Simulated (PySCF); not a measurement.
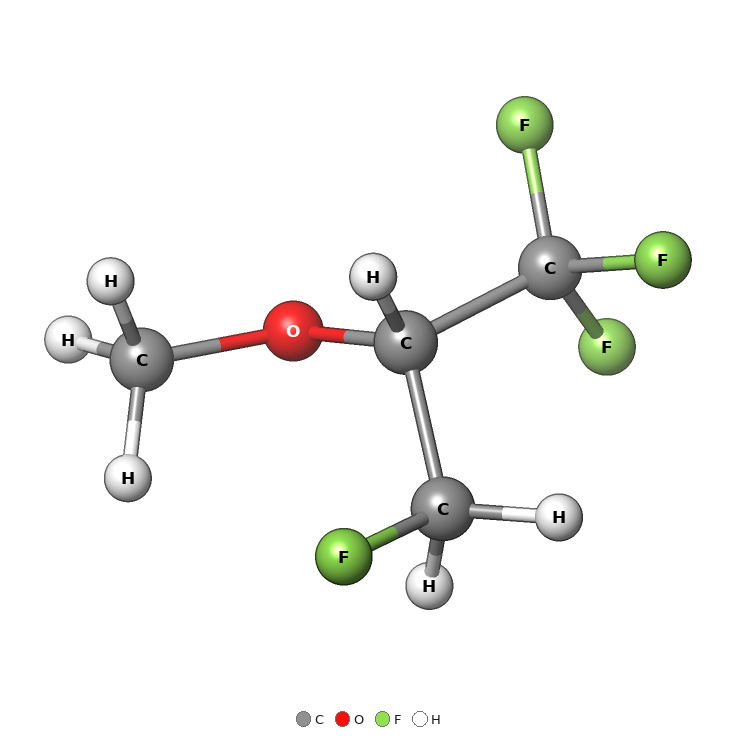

Geometry: an end point of a reaction path computed with GFN2-xTB. Method: PBE0/pcSseg-1, gas phase (PySCF 2.14.0).

Question: Estimate the HOMO energy (Kohn–Sham orbital).

Answer: −8.10 eV.

Question: Give the HOMO–LUMO gap at this level.

Answer: 9.61 eV.

Question: Give the dipole moment at this level.

Answer: 1.73 D.

The PBE0/pcSseg-1 NMR shielding run behind this (15 atoms in its input) needed 87 s of wall time on one thread (processor not recorded).
